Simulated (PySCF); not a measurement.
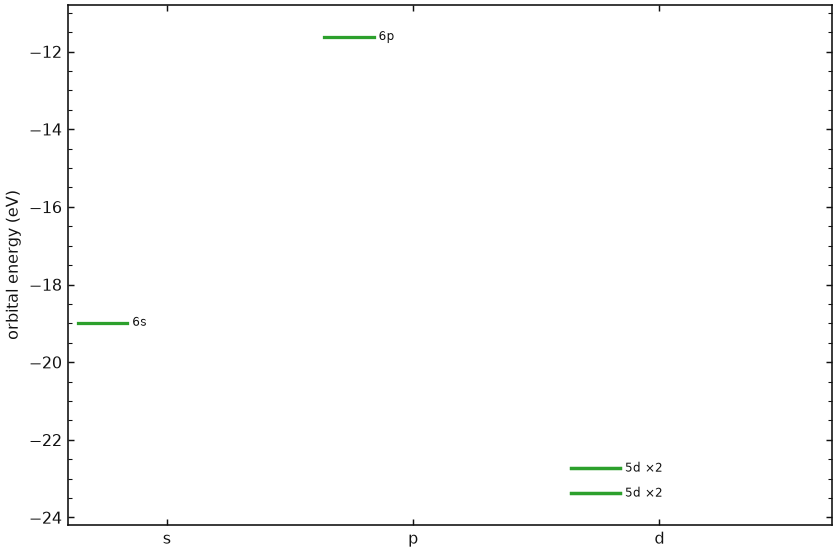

Orbital energies of the mean field, from the top down to −23.4 eV, by angular momentum, α spin at the left of each column and β at the right; ×n counts the orbitals under one label. The highest filled orbital is 6p α at −11.6 eV, the lowest empty one d α at −10.4 eV.

## Atomic calculation, with input and output: Re⁺

Re⁺, configuration 1s2 2s2 2p6 3s2 3p6 3d10 4s2 4p6 4d10 4f14 5s2 5p6 5d4 6s1 6p1, multiplicity 7. Computed at this level: unrestricted HF, aug-cc-pwCVDZ-PP with ECP60, scalar-relativistic core potential (PySCF).

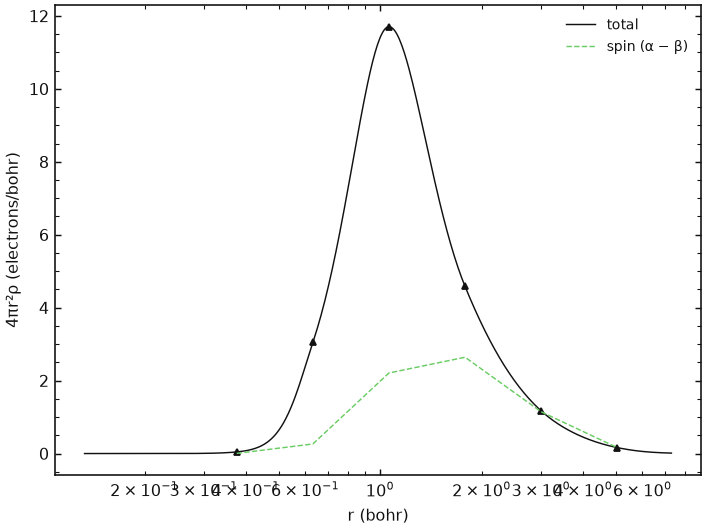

Spherically averaged radial density 4πr²ρ of the mean field (valence electrons alone, under a core potential) and its spin part; markers are the stored points, which are sparse, and the line is a monotone interpolation between them. The largest stored value is 11.7 electrons/bohr at r = 1.1 bohr. Root-mean-square radii of the shells: 5s 1.12, 5p 1.29, 5d 1.90, 6s 2.87, 6p 3.81 bohr.

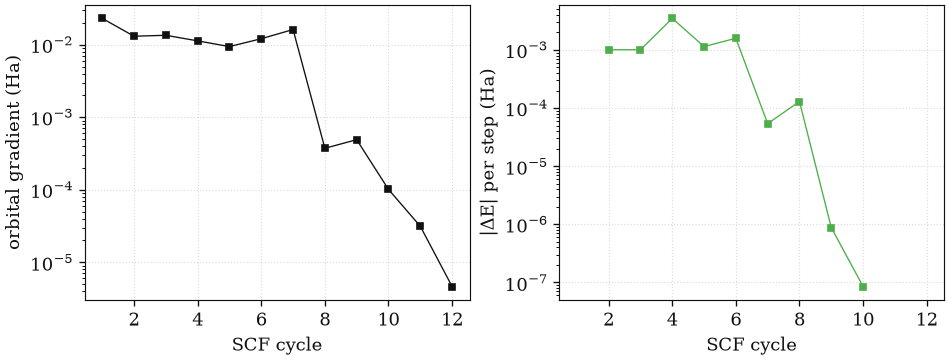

Convergence: orbital gradient and change of the energy from step to step (the smallest changes aren't drawn) against the SCF cycle. The residual falls almost steadily, with no more than small rises or pauses. It goes from 0.023 to 4.6×10⁻⁶ in 12 steps.

These pictures come from the run below.

The input:
```python
from pyscf import gto, scf, dft, mp, cc
import basis_set_exchange as bse
txt = bse.get_basis("aug-cc-pwCVDZ-PP", elements=["Re"], fmt="nwchem", header=False)
cut = txt.index("\nECP")
mol = gto.M(atom="Re 0 0 0", charge=1, spin=6, symmetry="D2h",
            basis=gto.basis.parse(txt[:cut]),
            ecp={"Re": gto.basis.parse_ecp(txt[cut:])})
mf = scf.UHF(mol)
mf.irrep_nelec = {'Ag': (3, 1), 'B1g': (1, 0), 'B2g': (1, 0), 'B3g': (1, 0), 'B1u': (2, 1), 'B2u': (1, 1), 'B3u': (1, 1)}
mf.kernel()
```

The script is an equivalent of what the driver set up; the driver started from orbitals of its own, so the log can be shorter than this script's would be, and it computed the properties (radii, ⟨L²⟩, response) afterwards. It held the occupations shell by shell, which the script's counts by irreducible representation don't always enforce.

The run was one of a batch that the task file lists, launched with:
```bash
OMP_NUM_THREADS=1 python <driver script> TASK.json OUT
```

Output (extracts):
```
damping factor = 0
level_shift factor = 0
DIIS = <class 'pyscf.scf.diis.CDIIS'>
diis_start_cycle = 1
diis_space = 10
diis_damp = 0
SCF conv_tol = 1e-09
SCF conv_tol_grad = None
number electrons alpha = 10  beta = 4
cycle= 1 E= -77.3747822835137  delta_E= -0.00569  |g|= 0.0231  |ddm|= 0.0685
cycle= 2 E= -77.3757892473888  delta_E= -0.00101  |g|= 0.0131  |ddm|= 0.0405
cycle= 3 E= -77.376793447505  delta_E= -0.001  |g|= 0.0135  |ddm|= 0.0466
cycle= 4 E= -77.3733095909993  delta_E= 0.00348  |g|= 0.0113  |ddm|= 0.184
cycle= 5 E= -77.3721690994946  delta_E= 0.00114  |g|= 0.00943  |ddm|= 0.0854
cycle= 6 E= -77.3705858837164  delta_E= 0.00158  |g|= 0.0121  |ddm|= 0.247
cycle= 7 E= -77.3705319901754  delta_E= 5.39e-05  |g|= 0.0162  |ddm|= 0.0101
cycle= 8 E= -77.3706614256624  delta_E= -0.000129  |g|= 0.000373  |ddm|= 0.0433
cycle= 9 E= -77.3706605475812  delta_E= 8.78e-07  |g|= 0.00049  |ddm|= 0.00746
cycle= 10 E= -77.3706606328103  delta_E= -8.52e-08  |g|= 0.000101  |ddm|= 0.0021
cycle= 11 E= -77.3706606346952  delta_E= -1.88e-09  |g|= 3.13e-05  |ddm|= 0.000483
cycle= 12 E= -77.3706606349761  delta_E= -2.81e-10  |g|= 4.62e-06  |ddm|= 0.000121
converged SCF energy = -77.3706606349761  <S^2> = 12.003843  2S+1 = 7.001098
```

Summary:

```tsv
quantity	value
outcome	converged
total energy (valence electrons, under a core potential)	−77.370661 hartree
⟨S²⟩	12.004
⟨L²⟩	7.43
SCF iterations	12
hardware	1 thread of Intel Xeon, 54 GiB of memory available, shared host
wall time	5.2 s
```

Notes:

This is not the ground configuration of the species. ⟨L²⟩ departs from that of the intended term, so the determinant mixes terms. Limits: unstable response matrix: no polarizability.
